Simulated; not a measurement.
# Li2Pt: what a guessed cell relaxes into, part 3 of 3

Aim: relax a trial structure of Li2Pt and see where it ends.

DFT PBE, scalar-relativistic, plane waves, PAW. Earlier steps stand in the parts before.

### Step 4. Final relaxation

The end of the coarse run is the new start.

input.yaml

```yaml
crystal:
  lattice:
    - [4.4821754297, 0.1118502066, 0.0]
    - [-0.1945353153, 4.4793485087, 0.0]
    - [0.0, 0.0, 25.4450986]
  atoms:
    - { symbol: Li, position: [0.1266003195, 0.6290196373, 0.2782939488] }
    - { symbol: Li, position: [0.6290196373, 0.1266003195, 0.2782939488] }
    - { symbol: Pt, position: [0.6266051332, 0.6266051332, 0.3115056279] }
  periodic: [true, true, false]
basis:
  ecutwfc: 420
kpoints:
  mp_grid: { grid: [6, 6, 1] }
hamiltonian:
  xc: pbe
scf:
  occupations: { method: gaussian, width: 0.02 }
output:
  forces: true
  stress: true
  eigenvalues: true
  write_density: true
  write_potential: true
  elf: true
  volumetric_format: npy
relax:
  adjacent_minimum: "off"
  f_tol: 0.01
  max_steps: 80
  cell: { stress_2d_tol: 0.02 }
```

Command:

```bash
$ dft run input.yaml --threads 1 --pin off --max-ram 2560MiB --backend cpu --events-out ev --progress --plain --runs-dir out
```

The program printed, cut to the lines that bear on the results:

```text
Warning: RAYON_NUM_THREADS=1 ignored (pool sized by the plan → 1); use --threads N
[...]
Pseudopotentials: kind: paw
Pseudopotential: Li, paw, valence charge 3, recommended cutoff 420 eV (normal), Li.paw
Pseudopotential: Pt, paw, valence charge 18, recommended cutoff 420 eV (normal), Pt.paw
Functional definition: PBE
[...]
Crystal: 3 atoms, lattice volume = 511.421 Å³
[...]
  cell:  # Å, volume = 508.8920 Å³
    - [4.469749393092701, 0.1451451590706325, 1.0422011933031809e-81]
    - [-0.16046943259668345, 4.46922547153937, 1.6996410567326113e-82]
    - [5.886054794356798e-81, 1.2211148433716792e-81, 25.4450986]
  atoms:
    - { symbol: Li, position: [0.12744570344834705, 0.6271434205928903, 0.27797680495038435] }
    - { symbol: Li, position: [0.6271434205928904, 0.12744570344834702, 0.27797680495038435] }
    - { symbol: Pt, position: [0.6276359659587626, 0.6276359659587626, 0.31213991559923154] }
```

Wall time 48 s (1 thread of Arm Neoverse V2, shared host); peak memory 0.54 GiB.

The steps of the relaxation:

```tsv
step	energy from step 1 (eV/cell)	largest force component (eV/Å)	area (Å²)
1	0.0000	0.0459	20.099
2	-0.0005	0.0024	20.085
3	-0.0006	0.0054	20.072
4	-0.0010	0.0068	20.000
5	-0.0010	0.0068	20.000
```

Step 1 is the start. The plane-wave basis is chosen anew at step 5, where the geometry repeats and the energy can jump.

```tsv
	before	after
a (Å)	4.484	4.472
b (Å)	4.484	4.472
γ (°)	91.1	90.2
area (Å²/atom)	6.70	6.67
thickness between outermost nuclei (Å)	0.85	0.87
shortest distance (Å)	2.396	2.398
layer group	cm11 (No. 13)	cmm2 (No. 26)
```

Axes a, b and c in the maps are those of this run's conventional cell (a, b, c = 6.314, 6.335, 25.445 Å).

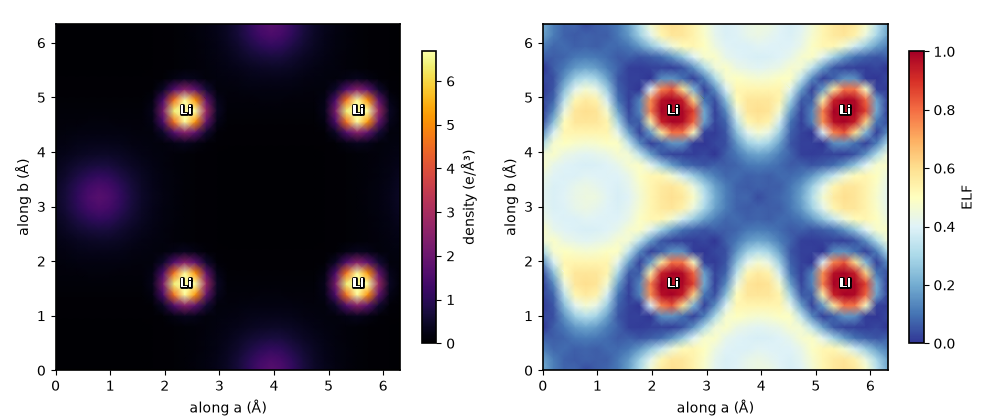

Density (left) and ELF (right) in a lattice plane of the grid's cell (edges 6.31 and 6.34 Å, at 0.722 of the third edge), which holds Li. Only atoms in the plane are labelled; the density scale stops at 6.68 e/Å³. Both are smooth fields of the valence electrons: close to the nuclei they are not physical.

Maxima of ELF outside the ion cores: 0.63 on the Li–Li line, 1.6 Å from Li.

### Step 5. What came out

What follows sums up all 3 parts. Changes of volume or cell count from the first structure of part 1.

| quantity | value |
| --- | --- |
| symmetry at the end (tolerance 0.02 Å) | layer group cmm2 (No. 26) |
| relaxed cell | a = 4.472 Å, b = 4.472 Å, γ = 90.2° |
| area | 6.67 Å²/atom |
| thickness between outermost nuclei | 0.87 Å |
| energy over the elements | +0.30 eV/atom |
| gap on the mesh | 1.29 eV |

The symmetry goes from layer group cm11 (No. 13) to layer group cmm2 (No. 26) (read at 0.02 Å; 0.001 Å gives cm11 (No. 13)), and the area per atom shrinks by 18.5 % from the first guess. With a positive formation energy it can't be a ground state. No finished test with a distortion of lower symmetry is shown, so the end may be a saddle point. These runs have no spin-orbit coupling; with Pt it would split and shift bands.
